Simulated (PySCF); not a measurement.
**Two runs on C2H4Cl2Ga2**

System: C2H4Cl2Ga2.
Method of run 1: GIAO PBE0/STO-3G NMR shielding, non-relativistic, gas phase (PySCF 2.14.0).

The geometry comes from this level: PBE0-D3(BJ)/def2-SVP. Text and figures count atoms from 1; the logs count them from 0 in places.

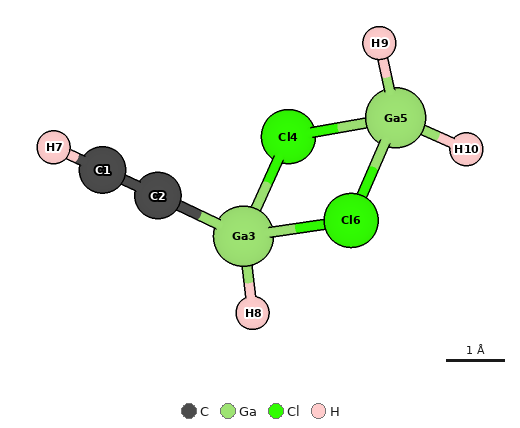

Fig. 1: The input geometry (ball-and-stick view, seen at a tilt; atoms are numbered from 1 in the order of the input). Sticks mark near contacts. Bond lengths as drawn: Cl–Ga 2.36 to 2.38 Å, C–C 1.22 Å, C–Ga 1.90 Å, C–H 1.08 Å and Ga–H 1.55 Å.

The input, run 1:
```
{"job": {"kind": "nmr", "xc": "PBE0", "basis": "STO-3G", "pop": true}, "charge": 0, "multiplicity": 1}
C      3.074869    -0.428526     0.170834
C      2.039985     0.189949    -0.004117
Ga     0.435647     1.174698    -0.293728
Cl    -0.766756     0.001258    -1.955357
Ga    -2.298523    -0.786538    -0.313028
Cl    -1.107277     0.448985     1.338067
H      3.988217    -0.976381     0.325127
H      0.219047     2.689152    -0.519054
H     -1.949254    -2.280303    -0.071784
H     -3.624095    -0.012396    -0.551975
```

The first line tells a small driver script what to run in PySCF; the rest is the geometry in Å.

Hardware: 1 CPU thread, shared host.

Output (run 1):
```
coarse grid: 47712 points
cycle   1  E = -4791.3451107215  dE = -4.206e+00  |g| = 9.276e-01  |ddm| = 4.079e+00
cycle   2  E = -4730.7474475351  dE =  6.060e+01  |g| = 1.340e+01  |ddm| = 1.383e+01
cycle   3  E = -4789.1491714464  dE = -5.840e+01  |g| = 3.303e+00  |ddm| = 1.221e+01
cycle   4  E = -4777.1222058646  dE =  1.203e+01  |g| = 7.731e+00  |ddm| = 5.221e+00
cycle   5  E = -4791.0520020983  dE = -1.393e+01  |g| = 1.597e+00  |ddm| = 5.442e+00
cycle   6  E = -4791.5956922326  dE = -5.437e-01  |g| = 8.250e-01  |ddm| = 1.380e+00
cycle   7  E = -4791.7582795033  dE = -1.626e-01  |g| = 2.923e-01  |ddm| = 8.552e-01
cycle   8  E = -4791.7801048737  dE = -2.183e-02  |g| = 1.047e-01  |ddm| = 3.099e-01
cycle   9  E = -4791.7839326311  dE = -3.828e-03  |g| = 1.956e-02  |ddm| = 1.703e-01
cycle  10  E = -4791.7840672762  dE = -1.346e-04  |g| = 6.203e-03  |ddm| = 4.498e-02
cycle  11  E = -4791.7840822168  dE = -1.494e-05  |g| = 7.661e-04  |ddm| = 1.055e-02
cycle  12  E = -4791.7840828742  dE = -6.574e-07  |g| = 3.806e-04  |ddm| = 4.192e-03
final grid: 93976 points
cycle  13  E = -4791.7839405913  dE =  6.122e-08  |g| = 8.036e-04  |ddm| = 2.919e-03
cycle  14  E = -4791.7839386238  dE =  1.968e-06  |g| = 2.455e-03  |ddm| = 5.920e-03
cycle  15  E = -4791.7839408851  dE = -2.261e-06  |g| = 1.011e-04  |ddm| = 4.264e-03
cycle  16  E = -4791.7839408902  dE = -5.052e-09  |g| = 1.018e-04  |ddm| = 4.145e-04
cycle  17  E = -4791.7839408988  dE = -8.633e-09  |g| = 1.883e-05  |ddm| = 5.776e-04
cycle  18  E = -4791.7839408993  dE = -4.475e-10  |g| = 6.468e-06  |ddm| = 1.568e-04
converged SCF energy = -4791.7839408993

GIAO shielding tensors (ppm)
atom      isotropic    diamagn.    paramagn.     s11        s22        s33       span
  0 C      129.665     264.839    -135.174     92.020     93.496    203.479    111.459
  1 C      167.687     263.708     -96.021    111.885    114.248    276.927    165.042
  2 Ga   -1720.896    2602.636   -4323.532  -3713.865  -1216.142   -232.680   3481.186
  3 Cl    1346.377    1129.525     216.851   1267.428   1367.894   1403.809    136.381
  4 Ga   -3594.179    2602.198   -6196.377  -7291.643  -2350.645  -1140.250   6151.393
  5 Cl    1346.591    1129.798     216.793   1267.358   1369.617   1402.799    135.440
  6 H       28.134      30.533      -2.399     24.509     25.736     34.158      9.649
  7 H       27.184      29.218      -2.033      8.709     31.125     41.719     33.011
  8 H       27.799      29.913      -2.114     -5.981     37.253     52.124     58.105
  9 H       27.859      29.022      -1.162     -5.044     37.161     51.461     56.505
```

The input of run 2 differs as follows (lines with − go, lines with + come):
```diff
-"basis": "STO-3G"
+"basis": "def2-TZVP"
```

What does this change do to the results?

The total energy of run 2 is 35233.9 kcal/mol lower, which measures the change of settings and not a stability. The HOMO goes from −2.75 to −8.24 eV. The LUMO goes from 1.19 to −1.15 eV. Of all shieldings, the largest change is that of Ga5, by +5116.0 ppm. The SCF takes 12 iterations against 18. The basis functions go from 68 to 256.

Output (run 2):
```
coarse grid: 47712 points
cycle   1  E = -4847.7968252617  dE = -5.483e-01  |g| = 1.110e+00  |ddm| = 3.144e+00
cycle   2  E = -4847.7021900628  dE =  9.464e-02  |g| = 1.500e+00  |ddm| = 1.622e+00
cycle   3  E = -4847.9325216185  dE = -2.303e-01  |g| = 3.985e-02  |ddm| = 9.633e-01
cycle   4  E = -4847.9327120153  dE = -1.904e-04  |g| = 2.807e-02  |ddm| = 6.655e-02
cycle   5  E = -4847.9328545575  dE = -1.425e-04  |g| = 1.346e-02  |ddm| = 2.572e-02
cycle   6  E = -4847.9328970155  dE = -4.246e-05  |g| = 4.140e-03  |ddm| = 9.084e-03
cycle   7  E = -4847.9329010613  dE = -4.046e-06  |g| = 5.742e-04  |ddm| = 3.398e-03
final grid: 93976 points
cycle   8  E = -4847.9327288433  dE = -5.857e-08  |g| = 7.626e-04  |ddm| = 2.894e-03
cycle   9  E = -4847.9327287441  dE =  9.914e-08  |g| = 1.129e-03  |ddm| = 1.381e-03
cycle  10  E = -4847.9327289084  dE = -1.643e-07  |g| = 2.111e-04  |ddm| = 7.660e-04
cycle  11  E = -4847.9327289192  dE = -1.078e-08  |g| = 3.166e-05  |ddm| = 1.237e-04
cycle  12  E = -4847.9327289194  dE = -2.092e-10  |g| = 5.621e-06  |ddm| = 2.527e-05
converged SCF energy = -4847.9327289194

GIAO shielding tensors (ppm)
atom      isotropic    diamagn.    paramagn.     s11        s22        s33       span
  0 C       85.826     271.538    -185.712      2.902      3.385    251.190    248.288
  1 C       93.303     251.822    -158.520     -5.191     -4.422    289.521    294.712
  2 Ga    1560.781    2640.706   -1079.925   1423.492   1434.122   1824.727    401.235
  3 Cl     916.367    1149.008    -232.642    750.956    966.151   1031.993    281.037
  4 Ga    1521.823    2638.191   -1116.367   1341.138   1404.129   1820.204    479.066
  5 Cl     916.856    1149.430    -232.574    751.315    967.390   1031.863    280.548
  6 H       29.284      30.912      -1.627     24.071     24.256     39.526     15.455
  7 H       26.078      26.924      -0.846     19.806     20.276     38.152     18.346
  8 H       25.801      27.781      -1.980     20.035     20.487     36.880     16.846
  9 H       25.847      26.795      -0.948     20.131     20.161     37.251     17.120
```

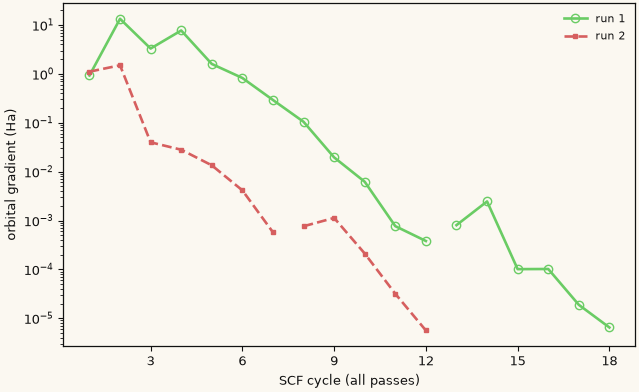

Fig. 2: Convergence of the two runs: orbital gradient against the SCF cycle. A break in a curve parts two SCF passes (coarse and final grid). Run 1 takes 18 cycles in all, and run 2 takes 12.

The two runs side by side:

```tsv
quantity	run 1	run 2
outcome	converged	converged
total energy (hartree)	−4791.783941	−4847.932729
HOMO (eV)	−2.75	−8.24
LUMO (eV)	1.19	−1.15
dipole moment (D)	0.39	0.39
shielding of C1 (ppm)	129.7	85.8
shielding of C2 (ppm)	167.7	93.3
shielding of Ga3 (ppm)	−1720.9	1560.8
shielding of Cl4 (ppm)	1346.4	916.4
shielding of Ga5 (ppm)	−3594.2	1521.8
shielding of Cl6 (ppm)	1346.6	916.9
shielding of H10 (ppm)	27.9	25.8
SCF iterations	18	12
basis functions	68	256
wall time (shared host)	14 s	78 s
```

For both runs: Spin–orbit coupling is left out, which matters for the heavy atoms.
